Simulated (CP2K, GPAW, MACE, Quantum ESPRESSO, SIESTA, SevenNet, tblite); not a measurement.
# Predicting plane-wave site energies from CP2K triple zeta, PBE: Ge in place of Si in H-capped Ge nanowire along [001] with a Si core (41 atoms)

The cell holds 41 atoms: 12 Ge, 9 Si and 20 H. Cell: a = 22.500 Å, b = 22.500 Å, c = 5.658 Å, α = 90.0°, β = 90.0°, γ = 90.0°. It derives from Ge (diamond-structure). Round section of size parameter 5.53 Å cut from diamond-structure Ge (a = 5.658 Å) along [001], 1 period, broken bonds capped with H, 12 Å of vacuum, Si core of radius 3.04 Å. Then the atoms were relaxed with MACE MP-0b3 medium in the fixed cell. Regions: wire, 21 atoms (12 Ge and 9 Si); hydrogen, 20 atoms (20 H). Vacuum lies along a and b. The structure repeats along c.

Calculated with Quantum ESPRESSO 7.5: PBE; plane waves, SSSP efficiency, 60/480 Ry; k-points Γ. The cheaper level is PBE; TZV2P-UZH, GTH-PBE potentials, 450 Ry; k-points Γ. Each row is one cell with Ge in place of Si, relaxed with MACE MP-0b3 medium; both levels solve the same cells, and energies are counted from site Si7 at each level.

| energy from CP2K triple zeta, PBE (eV) | energy from plane waves (eV) | site |
| --- | --- | --- |
| 0.000 | 0 | Si7 |
| 0.004 | 0.003998 | Si20 |
| 0.055 | 0.05196 | Si8 |
| 0.060 | ? | ? |
| 0.169 | 0.1817 | Si9 |

**Question.** Fit a straight line to the rows given and interpolate to the withheld row.

Worked fit:

Take u as the energy from CP2K triple zeta, PBE and v as that from plane waves.

| u (eV) | v (eV) |
| --- | --- |
| 0 | 0 |
| 0.00420800 | 0.00399800 |
| 0.0552610 | 0.0519560 |
| 0.169077 | 0.181665 |

With n = 4: mean u = 0.0571365, mean v = 0.0594048, Σ(u − ū)² = 0.018600, Σ(u − ū)(v − v̄) = 0.020027. Slope b = 0.020027 / 0.018600 = 1.0767; intercept a = v̄ − b ū = -0.0021135.

At the withheld site u = 0.05986, and v = a + b u.

Prediction at 0.060: 0.06234 eV. The run gave 0.05650 eV, so the fit is high by 0.0058 eV (10 % of the value).

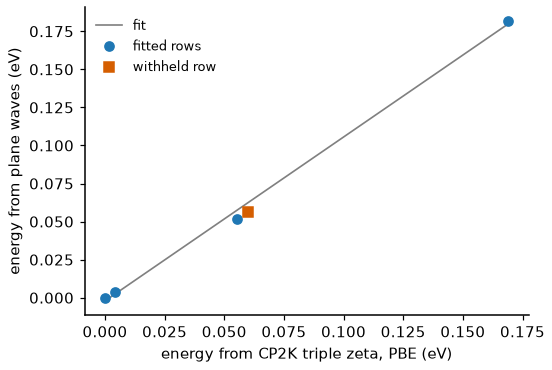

The fit, the rows that it rests on and the withheld row.

The slope of 1.1 says that CP2K triple zeta, PBE spreads the sites about as widely as plane waves do. Taken as it stands, without the line, its value misses the withheld site by 0.0034 eV. Among the rows given, the largest miss of the fit is at 0.055, by 0.0054 eV (3.0 % of the range of the table).

Limits: Few sites, one cell. The geometries are those of MACE MP-0b3 medium, not of DFT.

Wall times in the study that this comes from, which may hold more runs than are used here (41 atoms), on shared hosts:

| program | run | level | formula | k-mesh | basis | hardware | runs | wall time |
| --- | --- | --- | --- | --- | --- | --- | --- | --- |
| Quantum ESPRESSO's pw.x | SCF | PBE | Si9Ge12H20 | 1×1×1 | – | 4 MPI ranks of Arm Neoverse V1 | 1 | 5.1 min |
| Quantum ESPRESSO's pw.x | SCF | PBE | Si8Ge13H20 | 1×1×1 | – | 4 MPI ranks of Arm Neoverse V1 | 5 | 5.2 to 5.5 min each |

[Hosts, paths, dates, database ids (printed as entryN), source tags and the programs' standing remarks are cut or masked in the printed files.]
